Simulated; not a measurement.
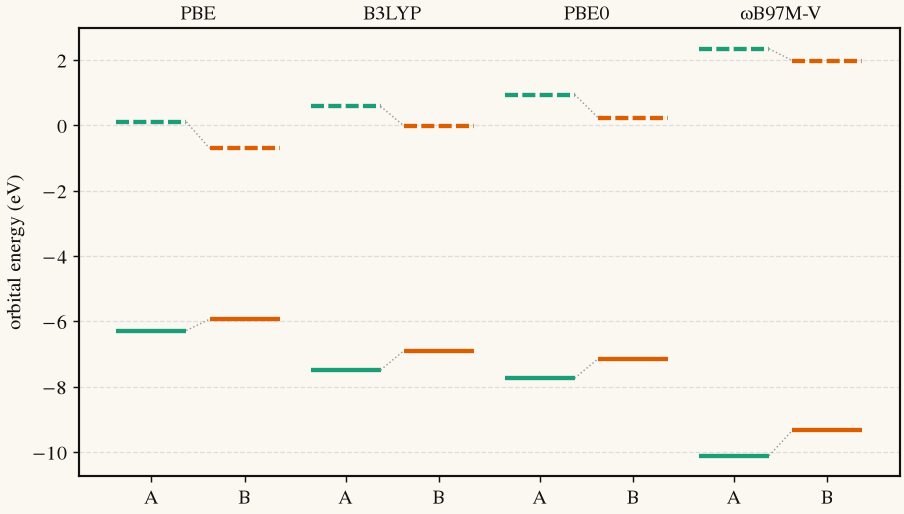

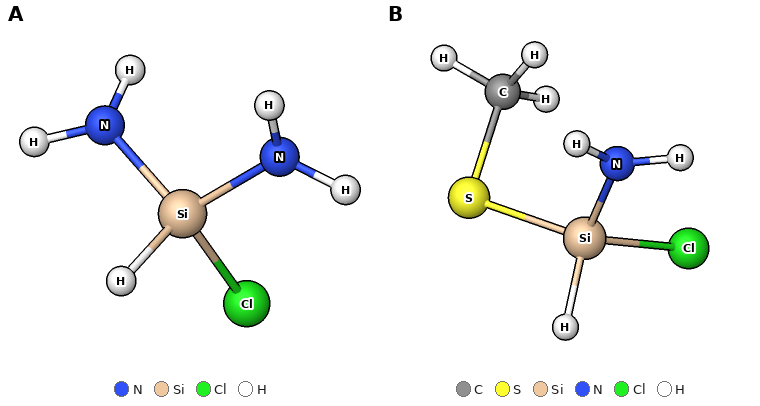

One change: A, SiN₂H₅Cl (SMILES N[SiH](N)Cl), becomes B, CH₆ClNSSi (SMILES CS[Si@H](N)Cl). NH₂ on Si is replaced by CH₃S (bound through S). HOMO (solid) and LUMO (dashed) computed in def2-TZVPP at PBE0-D4/def2-TZVP geometries, both minima by their frequencies, gas phase. Empty levels above zero depend strongly on the basis.

> What does the change do to HOMO and LUMO?

PBE: the HOMO rises by 0.35 eV, the LUMO falls by 0.81 eV, and the separation goes from 6.39 to 5.22 eV. B3LYP: the HOMO rises by 0.59 eV, the LUMO falls by 0.60 eV, and the separation goes from 8.07 to 6.88 eV. PBE0: the HOMO rises by 0.59 eV, the LUMO falls by 0.71 eV, and the separation goes from 8.68 to 7.38 eV. ωB97M-V: the HOMO rises by 0.77 eV, the LUMO falls by 0.36 eV, and the separation goes from 12.45 to 11.32 eV.

> Do the functionals agree on the effect?

They agree on the direction for both levels; the HOMO shift lies between 0.35 and 0.77 eV and the LUMO shift between −0.81 and −0.36 eV, while the separations themselves differ by up to 6.1 eV between functionals.

Caveats: one conformer of each flexible molecule.
